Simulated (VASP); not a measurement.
# AlPt: convergence with the smearing and plane-wave cutoff

A convergence test on AlPt: the smearing and plane-wave cutoff. The atoms are off their equilibrium sites, so that forces can be compared too. The series runs use LDA. The smearing tried: ISMEAR = 0, SIGMA = 0.01; ISMEAR = 0, SIGMA = 0.05; ISMEAR = 0, SIGMA = 0.1; ISMEAR = 0, SIGMA = 0.2; ISMEAR = 0, SIGMA = 0.5; ISMEAR = 2, SIGMA = 0.01; ISMEAR = 2, SIGMA = 0.05; ISMEAR = 2, SIGMA = 0.1; ISMEAR = 2, SIGMA = 0.2; ISMEAR = 2, SIGMA = 0.5; ISMEAR = -5. The plane-wave cutoff tried: ENCUT = 140; ENCUT = 180; ENCUT = 220; ENCUT = 240; ENCUT = 280; ENCUT = 310; ENCUT = 380; ENCUT = 480. The atoms of the start are displaced at random from the sites of a Pm-3m cell.

Method: LDA; plane waves and PAW (Al, Pt), in VASP 6.6.1.

### 1. The structure

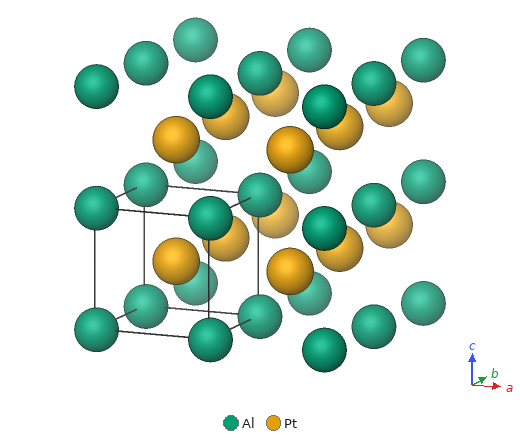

The starting structure, seen slightly off an axis (aluminium teal, platinum orange). 2×3×2 cells are drawn. Some periodic images of atoms are drawn too.

### 2. Smearing: ISMEAR = 0, SIGMA = 0.01

Smearing steadies the sum over the Fermi surface at the price of an entropy term. LDA, the lowest rung, knows the local density alone.

INCAR reads:

```
SYSTEM = AlPt
PREC = Accurate
ENCUT = 400
EDIFF = 1E-06
NELM = 100
ISMEAR = 0
SIGMA = 0.01
LREAL = .FALSE.
ALGO = Normal
GGA = CA
NBANDS = 12
LASPH = .TRUE.
LORBIT = 11
LWAVE = .FALSE.
LCHARG = .FALSE.
KPAR = 2
ISIF = 2
```

POSCAR reads:

```
AlPt
1.0
    3.0915460000      0.0000000000      0.0000000000
    0.0000000000      3.0915460000      0.0000000000
    0.0000000000      0.0000000000      3.0915460000
Al Pt
1 1
Direct
    0.0062850000      0.0196950000     -0.0093260000
    0.4990160000      0.4947180000      0.5038540000
```

KPOINTS reads:

```
Automatic mesh
0
Gamma
7 7 7
0 0 0
```

The projector-augmented-wave data sets are Al and Pt (PBE family, release 64).

Run with:

```bash
> mpirun -np 2 vasp_std
```

The program printed:

```text
[banner, memory and clock lines left out]
running    2 mpi-ranks, on    1 nodes
 distrk:  each k-point on    1 cores,    2 groups
 distr:  one band on    1 cores,    1 groups

 POSCAR found type information on POSCAR AlPt
 POSCAR found :  2 types and       2 ions
|                                                                             |
|               ----> ADVICE to this user running VASP <----                  |
|                                                                             |
|     You enforced a specific xc type in the INCAR file but a different       |
|     [... a line on the potential file left out ...]
|     I HOPE YOU KNOW WHAT YOU ARE DOING!                                     |
|                                                                             |

 LDA part: xc-table for (Slater(with rela. corr.)+CA(PZ))
 , standard interpolation
 POSCAR, INCAR and KPOINTS ok, starting setup
 FFT: planning ... GRIDC
 FFT: planning ... GRID_SOFT
 FFT: planning ... GRID
 WAVECAR not read
 entering main loop
       N       E                     dE             d eps       ncg     rms          rms(c)
DAV:   1     0.304298712070E+02    0.30430E+02   -0.48065E+03  4496   0.708E+02
DAV:   2    -0.133622598604E+02   -0.43792E+02   -0.40363E+02  4788   0.154E+02
DAV:   3    -0.142535514836E+02   -0.89129E+00   -0.88749E+00  4908   0.203E+01
DAV:   4    -0.142583186585E+02   -0.47672E-02   -0.47666E-02  4608   0.185E+00
DAV:   5    -0.142583699169E+02   -0.51258E-04   -0.51258E-04  4928   0.197E-01    0.110E+01
DAV:   6    -0.136683566373E+02    0.59001E+00   -0.29219E+00  4348   0.135E+01    0.351E+00
DAV:   7    -0.136090130728E+02    0.59344E-01   -0.92977E-02  4336   0.247E+00    0.225E+00
DAV:   8    -0.135850612270E+02    0.23952E-01   -0.23910E-02  4768   0.112E+00    0.255E-01
DAV:   9    -0.135848955860E+02    0.16564E-03   -0.58673E-04  4464   0.182E-01    0.102E-01
DAV:  10    -0.135848718847E+02    0.23701E-04   -0.74213E-05  4936   0.729E-02    0.132E-02
DAV:  11    -0.135848709668E+02    0.91794E-06   -0.42731E-06  4472   0.142E-02
   1 F= -.13584871E+02 E0= -.13584780E+02  d E =-.182662E-03
```

It took 5.4 s on 2 MPI ranks of Intel Xeon 6975P-C (Granite Rapids), shared host; peak memory 0.28 GiB.

The logs omit lines about the potential files and the build; timing stands in the text.

OUTCAR, selected parts (step 2):

```text
ion  position               nearest neighbor table
   1  0.006  0.020  0.991-   2 2.60   2 2.62   2 2.64   2 2.67   2 2.69   2 2.71   2 2.73   2 2.76

  LATTYP: Found a simple cubic cell.
 ALAT       =     3.0915460000

 Subroutine GETGRP returns: Found  1 space group operations
 (whereof  1 operations were pure point group operations)

The static configuration has the point symmetry C_1 .

 Found    172 irreducible k-points:

   k-points           NKPTS =    172   k-points in BZ     NKDIM =    172   number of bands    NBANDS=     12

   dimension x,y,z NGX =    20 NGY =   20 NGZ =   20
   dimension x,y,z NGXF=    40 NGYF=   40 NGZF=   40

   ENCUT  =  400.0 eV  29.40 Ry    5.42 a.u.   5.04  5.04  5.04*2*pi/ulx,y,z

   NELECT =      13.0000    total number of electrons

 k-points in reciprocal lattice and weights: Automatic mesh
   0.00000000  0.00000000  0.00000000       0.003
   0.14285714  0.00000000  0.00000000       0.006
   0.00000000  0.14285714  0.00000000       0.006
   0.00000000  0.00000000  0.14285714       0.006
   0.28571429  0.00000000  0.00000000       0.006
   0.00000000  0.28571429  0.00000000       0.006
   0.00000000  0.00000000  0.28571429       0.006
   0.42857143  0.00000000  0.00000000       0.006
   0.00000000  0.42857143  0.00000000       0.006
[...]
-0.42857143 -0.42857143  0.42857143       0.006
   0.42857143 -0.42857143  0.42857143       0.006

 average (electrostatic) potential at core
       1 -69.8446       2 -63.7332

 E-fermi :  10.7954

 k-point     1 :       0.0000    0.0000    0.0000
  band No.  band energies     occupation
    ...
      2       4.9108      2.00000
      3       4.9120      2.00000
      4       7.8610      2.00000
      5       7.8726      2.00000
      6       7.8754      2.00000
      7      14.3397      0.00000
      8      14.3401      0.00000
      9      14.3537      0.00000
     10      19.6398      0.00000
     11      19.6551      0.00000
    ...

 k-point     2 :       0.1429    0.0000    0.0000
  band No.  band energies     occupation
    ...
      2       5.0116      2.00000
      3       5.0278      2.00000
      4       7.5276      2.00000
      5       7.5403      2.00000
      6       7.9084      2.00000
      7      12.5830      0.00000
      8      14.9903      0.00000
      9      15.0145      0.00000
     10      18.9894      0.00000
     11      19.8947      0.00000
    ...

 k-point     3 :       0.0000    0.1429    0.0000
  band No.  band energies     occupation
    ...
      2       5.0105      2.00000
      3       5.0288      2.00000
      4       7.5356      2.00000
      5       7.5386      2.00000
      6       7.9027      2.00000
      7      12.5938      0.00000
      8      14.9875      0.00000
      9      14.9949      0.00000
     10      19.0035      0.00000
     11      19.9185      0.00000
    ...

  Total       -1.5121760     -1.5855546     -1.5323566      0.0557435     -0.0965197     -0.0347824
  in kB      -81.9946998    -85.9735098    -83.0889540      3.0225787     -5.2335886     -1.8860060
  external PRESSURE =     -83.6857212 kB  Pullay stress =       0.0000000 kB

  energy-cutoff  :      400.00
  volume of cell :       29.55
      direct lattice vectors                 reciprocal lattice vectors
     3.091546000  0.000000000  0.000000000     0.323462759  0.000000000  0.000000000
     0.000000000  3.091546000  0.000000000     0.000000000  0.323462759  0.000000000
     0.000000000  0.000000000  3.091546000     0.000000000  0.000000000  0.323462759

 POSITION                                       TOTAL-FORCE (eV/Angst)
 -----------------------------------------------------------------------------------
      0.01943      0.06089      3.06271        -0.075812     -0.255703      0.137152
      1.54273      1.52944      1.55769         0.075812      0.255703     -0.137152
 -----------------------------------------------------------------------------------
    total drift:                                0.000241      0.000795     -0.000427

  FREE ENERGIE OF THE ION-ELECTRON SYSTEM (eV)
  ---------------------------------------------------
  free  energy   TOTEN  =       -13.5848709668 eV

  energy  without entropy=      -13.5846883043  energy(sigma->0) =      -13.58477964

 total charge
# of ion       s       p       d       tot
------------------------------------------
    1        0.348   0.365   0.000   0.713
    2        0.684   0.582   8.220   9.486
--------------------------------------------------
tot          1.032   0.947   8.220  10.199

[... 3 further parts left out ...]
```

This run has no spin polarisation. Its electron count is odd, so without a moment it is a metal by construction. The k-mesh is coarse for a metal. The PAW data sets were made with PBE, though LDA sets exist; this is a small mismatch.

Numbers from this step:

- SCF cycles: 11
- electrons: 13
- bands: 12
- irreducible k-points: 172
- symmetry operations: 1
- free energy (TOTEN): -13.58 eV
- energy at zero smearing: -13.58 eV
- Fermi energy: 10.80 eV
- pressure: -8.369 GPa
- metallic: yes

The series starts at -6.7924 eV an atom and -8.37 GPa, after 11 cycles in 5.4 s. The entropy term T·S comes to 0.09 meV an atom in size.

### 3. Smearing: ISMEAR = 0, SIGMA = 0.05

Edit INCAR of step 2 so:

```diff
@@ -6,3 +6,3 @@
 ISMEAR = 0
-SIGMA = 0.01
+SIGMA = 0.05
 LREAL = .FALSE.
```

POSCAR is that of step 2.

KPOINTS is that of step 2.

Run with:

```bash
> mpirun -np 2 vasp_std
```

The program printed:

```text
[banner, memory and clock lines left out]
running    2 mpi-ranks, on    1 nodes
[...]
[... a notice as in an earlier step ...]

 LDA part: xc-table for (Slater(with rela. corr.)+CA(PZ))
 , standard interpolation
 POSCAR, INCAR and KPOINTS ok, starting setup
[...]
entering main loop
       N       E                     dE             d eps       ncg     rms          rms(c)
DAV:   1     0.304294065133E+02    0.30429E+02   -0.48065E+03  4496   0.708E+02
DAV:   2    -0.133627200496E+02   -0.43792E+02   -0.40347E+02  4788   0.154E+02
DAV:   3    -0.142544163741E+02   -0.89170E+00   -0.88777E+00  4908   0.203E+01
DAV:   4    -0.142591849944E+02   -0.47686E-02   -0.47682E-02  4608   0.185E+00
[...]
DAV:   9    -0.135858034569E+02    0.16744E-03   -0.58309E-04  4476   0.181E-01    0.102E-01
DAV:  10    -0.135857795438E+02    0.23913E-04   -0.75290E-05  4932   0.736E-02    0.132E-02
DAV:  11    -0.135857785914E+02    0.95235E-06   -0.46118E-06  4472   0.149E-02
   1 F= -.13585779E+02 E0= -.13585151E+02  d E =-.125594E-02
```

It took 5.4 s on 2 MPI ranks; peak memory 0.28 GiB; 10 s of CPU time.

OUTCAR, selected parts (step 3):

```text
  Total       -1.5258240     -1.5666349     -1.5351768      0.0434150     -0.0781473     -0.0235496
  in kB      -82.7347346    -84.9476252    -83.2418703      2.3540913     -4.2373810     -1.2769317
  external PRESSURE =     -83.6414100 kB  Pullay stress =       0.0000000 kB

 POSITION                                       TOTAL-FORCE (eV/Angst)
 -----------------------------------------------------------------------------------
      0.01943      0.06089      3.06271        -0.076817     -0.256988      0.138500
      1.54273      1.52944      1.55769         0.076817      0.256988     -0.138500
 -----------------------------------------------------------------------------------
    total drift:                                0.000235      0.000788     -0.000420

  FREE ENERGIE OF THE ION-ELECTRON SYSTEM (eV)
  ---------------------------------------------------
  free  energy   TOTEN  =       -13.5857785914 eV

  energy  without entropy=      -13.5845226484  energy(sigma->0) =      -13.58515062

[... 2 parts as in an earlier step ...]

[... 1 further part left out ...]
[key lines of the parts left out:]
E-fermi :  10.7629
```

Against the run before the energy at zero width moves by -0.19 meV an atom while the pressure stays within 0.01 GPa, after 11 cycles in 5.4 s. The entropy term T·S comes to 0.63 meV an atom in size.

### 4. Smearing: ISMEAR = 0, SIGMA = 0.1

Edit INCAR of step 3 so:

```diff
@@ -6,3 +6,3 @@
 ISMEAR = 0
-SIGMA = 0.05
+SIGMA = 0.1
 LREAL = .FALSE.
```

POSCAR is that of step 3.

KPOINTS is that of step 3.

Run with:

```bash
> mpirun -np 2 vasp_std
```

The program printed:

```text
[... set-up lines as in an earlier step ...]
 entering main loop
       N       E                     dE             d eps       ncg     rms          rms(c)
DAV:   1     0.304281694777E+02    0.30428E+02   -0.48065E+03  4496   0.708E+02
DAV:   2    -0.133636590351E+02   -0.43792E+02   -0.40336E+02  4788   0.154E+02
DAV:   3    -0.142555448176E+02   -0.89189E+00   -0.88796E+00  4908   0.203E+01
DAV:   4    -0.142603136855E+02   -0.47689E-02   -0.47685E-02  4608   0.185E+00
[...]
DAV:   9    -0.135871111261E+02    0.16691E-03   -0.55984E-04  4508   0.177E-01    0.102E-01
DAV:  10    -0.135870872516E+02    0.23874E-04   -0.73571E-05  4908   0.724E-02    0.132E-02
DAV:  11    -0.135870863426E+02    0.90896E-06   -0.43417E-06  4492   0.144E-02
   1 F= -.13587086E+02 E0= -.13585750E+02  d E =-.267367E-02
```

It took 5.4 s on 2 MPI ranks; peak memory 0.28 GiB; 9.9 s of CPU time.

OUTCAR, selected parts (step 4):

```text
  Total       -1.5290887     -1.5620360     -1.5364804      0.0415791     -0.0750293     -0.0223561
  in kB      -82.9117569    -84.6982597    -83.3125567      2.2545455     -4.0683151     -1.2122164
  external PRESSURE =     -83.6408578 kB  Pullay stress =       0.0000000 kB

 POSITION                                       TOTAL-FORCE (eV/Angst)
 -----------------------------------------------------------------------------------
      0.01943      0.06089      3.06271        -0.076992     -0.257379      0.138783
      1.54273      1.52944      1.55769         0.076992      0.257379     -0.138783
 -----------------------------------------------------------------------------------
    total drift:                                0.000234      0.000784     -0.000418

  FREE ENERGIE OF THE ION-ELECTRON SYSTEM (eV)
  ---------------------------------------------------
  free  energy   TOTEN  =       -13.5870863426 eV

  energy  without entropy=      -13.5844126727  energy(sigma->0) =      -13.58574951

[... 2 parts as in an earlier step ...]

[... 1 further part left out ...]
[key lines of the parts left out:]
E-fermi :  10.7137
```

Against the run before the energy at zero width moves by -0.30 meV an atom while the pressure stays within 0.01 GPa, after 11 cycles in 5.4 s. The entropy term T·S comes to 1.34 meV an atom in size.

### 5. Smearing: ISMEAR = 0, SIGMA = 0.2

Edit INCAR of step 4 so:

```diff
@@ -6,3 +6,3 @@
 ISMEAR = 0
-SIGMA = 0.1
+SIGMA = 0.2
 LREAL = .FALSE.
```

POSCAR is that of step 4.

KPOINTS is that of step 4.

Run with:

```bash
> mpirun -np 2 vasp_std
```

The program printed:

```text
[... set-up lines as in an earlier step ...]
 entering main loop
       N       E                     dE             d eps       ncg     rms          rms(c)
DAV:   1     0.304216875774E+02    0.30422E+02   -0.48065E+03  4496   0.708E+02
DAV:   2    -0.133667103903E+02   -0.43788E+02   -0.40321E+02  4788   0.154E+02
DAV:   3    -0.142584257028E+02   -0.89172E+00   -0.88729E+00  4908   0.203E+01
DAV:   4    -0.142631958392E+02   -0.47701E-02   -0.47698E-02  4608   0.185E+00
[...]
DAV:   9    -0.135900494298E+02    0.16836E-03   -0.56309E-04  4512   0.178E-01    0.103E-01
DAV:  10    -0.135900250263E+02    0.24404E-04   -0.74319E-05  4908   0.724E-02    0.133E-02
DAV:  11    -0.135900241141E+02    0.91214E-06   -0.43098E-06  4496   0.143E-02
   1 F= -.13590024E+02 E0= -.13586471E+02  d E =-.710588E-02
```

Run time: 5.4 s. Hardware: 2 MPI ranks; peak memory 0.28 GiB; 9.9 s of CPU time.

From OUTCAR (step 5):

```text
  Total       -1.5281711     -1.5582293     -1.5348378      0.0409479     -0.0739419     -0.0219623
  in kB      -82.8620007    -84.4918493    -83.2234902      2.2203186     -4.0093501     -1.1908640
  external PRESSURE =     -83.5257801 kB  Pullay stress =       0.0000000 kB

 POSITION                                       TOTAL-FORCE (eV/Angst)
 -----------------------------------------------------------------------------------
      0.01943      0.06089      3.06271        -0.077070     -0.257565      0.138912
      1.54273      1.52944      1.55769         0.077070      0.257565     -0.138912
 -----------------------------------------------------------------------------------
    total drift:                                0.000235      0.000789     -0.000420

  FREE ENERGIE OF THE ION-ELECTRON SYSTEM (eV)
  ---------------------------------------------------
  free  energy   TOTEN  =       -13.5900241141 eV

  energy  without entropy=      -13.5829182335  energy(sigma->0) =      -13.58647117

[... 2 parts as in an earlier step ...]

[... 1 further part left out ...]
[key lines of the parts left out:]
E-fermi :  10.6241
```

Against the run before the energy at zero width moves by -0.36 meV an atom and the pressure by +0.01 GPa, after 11 cycles in 5.4 s. The entropy term T·S comes to 3.55 meV an atom in size.

### 6. Smearing: ISMEAR = 0, SIGMA = 0.5

Edit INCAR of step 5 so:

```diff
@@ -6,3 +6,3 @@
 ISMEAR = 0
-SIGMA = 0.2
+SIGMA = 0.5
 LREAL = .FALSE.
```

POSCAR is that of step 5.

KPOINTS is that of step 5.

Run with:

```bash
> mpirun -np 2 vasp_std
```

The program printed:

```text
[... set-up lines as in an earlier step ...]
 entering main loop
       N       E                     dE             d eps       ncg     rms          rms(c)
DAV:   1     0.303697962549E+02    0.30370E+02   -0.48065E+03  4496   0.708E+02
DAV:   2    -0.134099361910E+02   -0.43780E+02   -0.40308E+02  4788   0.154E+02
DAV:   3    -0.142993741375E+02   -0.88944E+00   -0.88388E+00  4908   0.203E+01
DAV:   4    -0.143041514405E+02   -0.47773E-02   -0.47767E-02  4608   0.185E+00
[...]
DAV:  10    -0.136155149548E+02    0.29427E-04   -0.84907E-05  4928   0.752E-02    0.145E-02
DAV:  11    -0.136155139107E+02    0.10440E-05   -0.47505E-06  4496   0.152E-02    0.582E-03
DAV:  12    -0.136155138230E+02    0.87728E-07   -0.45860E-07  2396   0.462E-03
   1 F= -.13615514E+02 E0= -.13578447E+02  d E =-.741328E-01
```

Wall time 5.8 s (2 MPI ranks); peak memory 0.28 GiB.

From OUTCAR (step 6):

```text
  Total       -1.4849646     -1.5195553     -1.4925697      0.0411135     -0.0742436     -0.0220488
  in kB      -80.5192181    -82.3948265    -80.9315863      2.2292965     -4.0257091     -1.1955530
  external PRESSURE =     -81.2818769 kB  Pullay stress =       0.0000000 kB

 POSITION                                       TOTAL-FORCE (eV/Angst)
 -----------------------------------------------------------------------------------
      0.01943      0.06089      3.06271        -0.077650     -0.259459      0.139954
      1.54273      1.52944      1.55769         0.077650      0.259459     -0.139954
 -----------------------------------------------------------------------------------
    total drift:                                0.000227      0.000759     -0.000407

  FREE ENERGIE OF THE ION-ELECTRON SYSTEM (eV)
  ---------------------------------------------------
  free  energy   TOTEN  =       -13.6155138230 eV

  energy  without entropy=      -13.5413810531  energy(sigma->0) =      -13.57844744

[... 2 parts as in an earlier step ...]

[... 1 further part left out ...]
[key lines of the parts left out:]
E-fermi :  10.5656
```

Against the run before the energy at zero width moves by +4.01 meV an atom and the pressure by +0.22 GPa, after 12 cycles in 5.8 s. The entropy term T·S comes to 37.07 meV an atom in size.

[end of part 1 of 4]

[Lines on the potential files, build, host, timing and source positions are cut from VASP's logs without a mark.]

[Logs are printed without paths, hosts, clocks, repeated set-up lines and the standing remarks that a program may print on its own settings, such as how far it seeks lower states.]

[Hosts, paths, dates, database ids (printed as entryN), source tags and the programs' standing remarks are cut or masked in the printed files.]

[A measured line is paired with the nearest computed mode of its activity, which favours agreement.]

[In band tables of VASP the shares of atoms and orbitals are scaled to a sum of 1 inside the atoms' spheres.]
